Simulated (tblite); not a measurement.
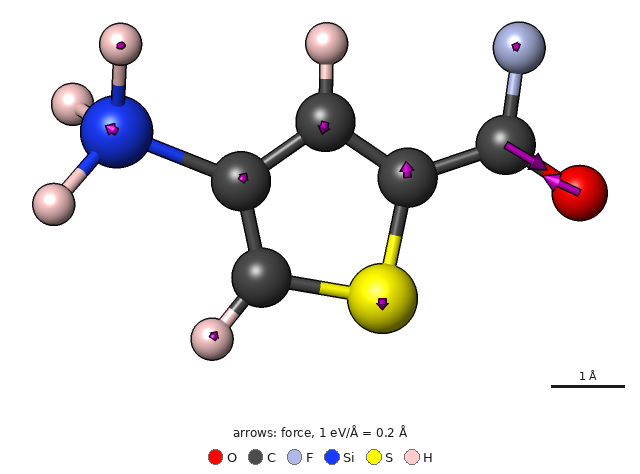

Starting geometry of C5H5FOSSi with the computed forces as purple arrows. Style: ball-and-stick. Shown face on.

Level of theory: GFN2-xTB geometry optimisation, gas phase (tblite). 

Q: Is this structure relaxed? If not, where do the atoms go?

A: It isn't relaxed: the largest force vector, on a C atom, is 3.44 eV/Å. The final displacements follow the starting forces only in part (cosine between the two patterns 0.38). The F atom moves most after the best rigid fit: 0.12 Å. By element the largest moves are F 0.12 Å, H 0.06 Å, O 0.04 Å, S 0.04 Å, C 0.04 Å, Si 0.03 Å. Among the contacts that change: C–O 1.233 → 1.186 Å, H–Si 1.491 → 1.462 Å, C–S 1.707 → 1.735 Å, C–C 1.431 → 1.407 Å. Among the angles between lasting bonds that change: F–C–C 116.0° → 110.8°, O–C–F 115.3° → 119.0°, H–Si–H 108.2° → 111.3°. Over 39 geometry steps the energy falls by 4.21 kcal/mol.

Timing: the GFN2-xTB geometry optimisation behind this (14 atoms in its input) needed 0.23 s (wall time) on one thread of Intel Xeon 6975P-C, with a peak memory of 0.18 GiB. The host was shared, so the time is rough.
